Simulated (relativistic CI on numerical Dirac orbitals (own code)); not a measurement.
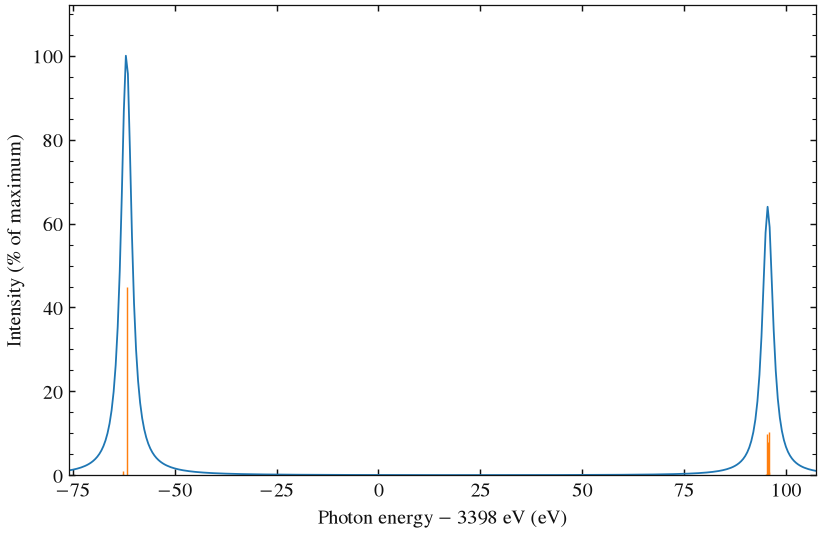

M₄,₅ X-ray absorption of Th⁴⁺, [Rn], in a field of Oh symmetry with B40 = 6,270, B60 = 3,150 cm⁻¹ (Wybourne parameters). Sticks are the strongest transitions, on a scale of their own. Multiplet model: relativistic Dirac–Coulomb–Breit theory, one configuration a step, Slater integrals scaled by 0.7, 300 K, Voigt broadening (Lorentzian 3 eV, Gaussian 0.5 eV full widths), computed with a radial Dirac CI code.

**Give the peaks, the centroid and the ground-state spin.**

The main maxima lie at 3336.1 eV (100) and 3493.5 eV (64), heights in % of the largest; the centroid is at 3397.5 eV. The lower edge holds 0.61 of the intensity (branching ratio, edges parted at 3414 eV), and the core spin-orbit splitting of the orbitals is 163 eV. The ground state has S = 0.00.

Caveat: free-ion energies, so absolute edge positions are off by a few eV from solids.
